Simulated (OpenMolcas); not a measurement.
# A workflow on MgH (SMILES [MgH])

Aim: the energy (doublet MgH, ROHF/ANO-RCC-MB), then the vertical excitations (doublet MgH, CASSCF(7,7)/ANO-RCC-VTZP), then the excited states (doublet MgH, CASPT2(7,7)/ANO-RCC-VTZP), then a single-point energy (singlet MgH+, CASPT2(6,7)/ANO-RCC-VTZP) of HMg. 

Program for the calculation: OpenMolcas 26.06.

## 1. The system as given

MgH has 2 atoms, charge 0, and is taken as a doublet. SMILES: `[MgH]`. The shape comes from GFN2-xTB, which is rough for such elements, and wasn't checked as a minimum.

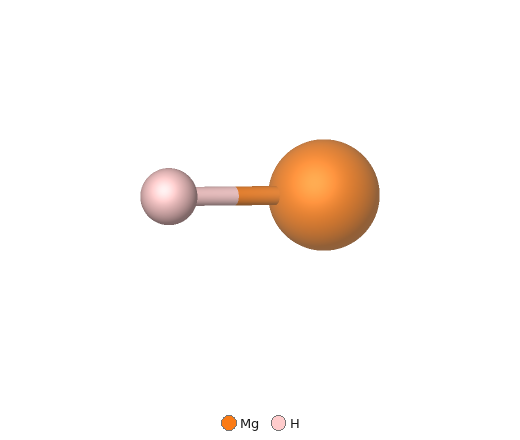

Viewed from a chosen angle; magnesium orange, hydrogen pink.

## 2. The energy at ROHF/ANO-RCC-MB (DKH2) (run 1)

Contents of step1.input:

```
* HMg Hartree-Fock

&GATEWAY
 Coord
 2
 angstrom
 Mg      -0.786090       0.258090      -0.408270
 H        0.786090      -0.258090       0.408270
 Basis = ANO-RCC-MB
 Group = NoSym

&SEWARD

&SCF
 UHF
 Spin = 2
 PrOrbitals = 1 1

&RASSCF
 FileOrb = $Project.UnaOrb
 Spin = 2
 Nactel = 1 0 0
 Inactive = 6
 Ras2 = 1
 OutOrbitals = Canonical
 OrbListing = Nothing
```

The run is started by

```
export MOLCAS_MEM=1860
pymolcas step1.input > step1.log
```

Log:

```text
--- Start Module: gateway ---
[...]
--- Stop Module: gateway /rc=_RC_ALL_IS_WELL_ ---
[...]
      Basis functions           10
[...]
--- Start Module: scf ---
[...]
       Convergence after  10 Iterations
[...]
::    Total SCF energy                               -200.4487133611
[...]
      Total spin, S                                     0.5102514226
[...]
--- Stop Module: scf /rc=_RC_ALL_IS_WELL_ ---
--- Start Module: rasscf ---
[...]
      Number of active orbitals                  1
[...]
      Spin quantum number                      0.5
[...]
      Active orbitals                            1
[...]
      Number of CSFs                             1
[...]
      Number of root(s) required                 1
[...]
      Convergence after 10 iterations
[...]
      printout of CI-coefficients larger than  0.05 for root  1
      energy=    -200.447114
      conf/sym  1     Coeff  Weight
             1  u   1.00000 1.00000
      Natural orbitals and occupation numbers for root  1
      sym 1:   1.000000
      ************************************************************************************************************************
      *                                                    Final results                                                     *
[...]
::    RASSCF root number  1 Total energy:   -200.44711397
[...]
      Total electronic charge=   13.000000
      Total            charge=   -0.000000
[...]
      Dipole Moment (debye):
      Origin of the operator (angstrom)=   -0.7227    0.2373   -0.3753
                   X= -1.3154E+00               Y=  4.3189E-01               Z= -6.8320E-01           Total=  1.5439E+00
      Quadrupole Moment (debye*angstrom):
[...]
--- Stop Module: rasscf /rc=_RC_ALL_IS_WELL_ ---
[...]
```

Run time: 2 s. Hardware: 1 thread of Intel Xeon 6975P-C (Granite Rapids), shared host; peak memory 0.41 GiB.

## 3. The vertical excitations at CASSCF(7,7)/ANO-RCC-VTZP (DKH2, 3 states averaged) (run 2)

Contents of step2.input:

```
* HMg CASSCF
&GATEWAY
COORD
2
angstrom
Mg      -0.786090       0.258090      -0.408270
H        0.786090      -0.258090       0.408270
BASIS = ANO-RCC-MB
GROUP = NoSym
&SEWARD
&RASSCF
FILEORB = $CurrDir/step1.RasOrb
SPIN = 2
NACTEL = 7 0 0
INACTIVE = 3
RAS2 = 7
CIROOT = 3 3 1
ORBLISTING = Nothing
>>> COPY $Project.RunFile RUNFIL1
>>> COPY $Project.RasOrb INPORB
&GATEWAY
COORD
2
angstrom
Mg      -0.786090       0.258090      -0.408270
H        0.786090      -0.258090       0.408270
BASIS = ANO-RCC-VTZP
GROUP = NoSym
&SEWARD
>>> COPY $Project.RunFile RUNFIL2
&EXPBAS
&RASSCF
FILEORB = $Project.ExpOrb
SPIN = 2
NACTEL = 7 0 0
INACTIVE = 3
RAS2 = 7
CIROOT = 3 3 1
ORBLISTING = Nothing
ORBAPPEAR = Compact
```

The run is started by

```
export MOLCAS_MEM=1860
pymolcas step2.input > step2.log
```

Log:

```text
--- Start Module: gateway ---
[...]
      Basis functions           10
[...]
      Number of active orbitals                  7
[...]
      Spin quantum number                      0.5
[...]
      Active orbitals                            7
[...]
      Number of CSFs                           784
[...]
      Number of root(s) required                 3
[...]
      Convergence after  8 iterations
[...]
      Natural orbitals and occupation numbers for root  1
      sym 1:   1.999958   1.999977   1.932008   0.991516   0.014698   0.014699   0.047144
      Natural orbitals and occupation numbers for root  2
      sym 1:   1.999948   1.999953   1.837937   0.158016   1.000000   0.001146   0.003001
      Natural orbitals and occupation numbers for root  3
      sym 1:   1.999983   1.999964   1.838018   0.157934   0.001097   1.000010   0.002994
      ************************************************************************************************************************
      *                                                    Final results                                                     *
[...]
::    RASSCF root number  1 Total energy:   -200.47266867
::    RASSCF root number  2 Total energy:   -200.38306668
::    RASSCF root number  3 Total energy:   -200.38295647
[...]
      Basis functions           48
[...]
      Convergence after 12 iterations
[...]
      Natural orbitals and occupation numbers for root  1
      sym 1:   1.999968   1.999978   1.945627   0.993581   0.011432   0.011500   0.037915
      Natural orbitals and occupation numbers for root  2
      sym 1:   1.999963   1.999956   1.858281   0.137784   1.000000   0.000696   0.003320
[...]
::    RASSCF root number  1 Total energy:   -200.47994215
::    RASSCF root number  2 Total energy:   -200.39167075
::    RASSCF root number  3 Total energy:   -200.39159514
[...]
```

Run time: 4.8 s. Hardware: 1 thread of Intel Xeon 6975P-C (Granite Rapids), shared host; peak memory 0.41 GiB.

The roots found:

```
excited state  energy (eV)
            1        2.402
            2        2.404
```

Run 3 isn't shown in full; the table further down has it.

## 4. The singlet cation: a single-point energy at CASPT2(6,7)/ANO-RCC-VTZP (DKH2, ipea shift 0.25 Eh, pt2 variant SS) (run 4)

Contents of step4.inp:

```
* HMg CASPT2

&GATEWAY
  Coord
  2
  angstrom
  Mg      -0.786090       0.258090      -0.408270
  H        0.786090      -0.258090       0.408270
  Basis
  ANO-RCC-VTZP
  Group
  NoSym

&SEWARD

&RASSCF
  FileOrb
  $CurrDir/step2.RasOrb
  Spin
  1
  Nactel
  6 0 0
  Inactive
  3
  Ras2
  7
  OrbListing
  Nothing
  OrbAppear
  Compact

&CASPT2
  Imaginary
  0.2

&RASSI
  NrOfJobIphs
  1 all
  IphNames
  JOBMIX
  EJob
```

The run is started by

```
export MOLCAS_MEM=1860
pymolcas step4.inp > step4.log
```

Log:

```text
[...]
      Basis functions           48
[...]
      Number of active orbitals                  7
[...]
      Spin quantum number                      0.0
[...]
      Active orbitals                            7
[...]
      Number of CSFs                           490
[...]
      Number of root(s) required                 1
[...]
      Convergence after 19 iterations
[...]
      printout of CI-coefficients larger than  0.05 for root  1
      energy=    -200.273432
      conf/sym  1111111     Coeff  Weight
             1  2220000  -0.97309 0.94691
            14  2202000   0.21328 0.04549
            16  2200200   0.06398 0.00409
      Natural orbitals and occupation numbers for root  1
      sym 1:   1.996557   1.996443   1.900473   0.091358   0.008220   0.003442   0.003507
      ************************************************************************************************************************
      *                                                    Final results                                                     *
[...]
::    RASSCF root number  1 Total energy:   -200.27343212
[...]
      Dipole Moment (debye):
      Origin of the operator (angstrom)=   -0.7227    0.2373   -0.3753
                   X= -2.6642E+00               Y=  8.7471E-01               Z= -1.3837E+00           Total=  3.1269E+00
      Center of Charge (angstrom)
[...]
      E2 (Variational):          -0.1464837537
      Total energy:            -200.4199158781
[...]
      Reference weight:           0.98668
[...]
::    CASPT2 Root  1     Total energy:   -200.41991588
[...]
::    RASSI State    1     Total energy:    -200.41991587808042
[...]
  SPIN-FREE ENERGIES:
  (Shifted by EMIN (a.u.) =       -200.4199158781)
 SF State       Relative EMIN(au)   Rel lowest level(eV)    D:o, cm**(-1)
     1             0.0000000000        0.0000000000              0.0000
[...]
```

It took 3.3 s on 1 thread of Intel Xeon 6975P-C (Granite Rapids), shared host; peak memory 0.38 GiB.

## 5. The series

```
run                                                                                   level     task      active rule  partner  energy (Eh)  dipole moment (D) of the reference  wall time
  1                                                                  ROHF/ANO-RCC-MB (DKH2)   energy                –     base  -200.447114                                1.54        2 s
  2                                      CASSCF(7,7)/ANO-RCC-VTZP (DKH2, 3 states averaged)  excited  frontier window     base  -200.479942                                1.28      4.8 s
  3  CASPT2(7,7)/ANO-RCC-VTZP (DKH2, ipea shift 0.25 Eh, pt2 variant MS, 3 states averaged)  excited  frontier window     base  -200.678009                                1.28      3.6 s
  4                     CASPT2(6,7)/ANO-RCC-VTZP (DKH2, ipea shift 0.25 Eh, pt2 variant SS)   energy  frontier window   cation  -200.419916                                   –      3.3 s
```

## 6. Outcome

| quantity | value |
| --- | --- |
| singlet cation: total energy | -200.41992 Eh |

In words: In run 1 the basis is minimal, so the values are rough. All runs together took 14 s, the longest 4.8 s.
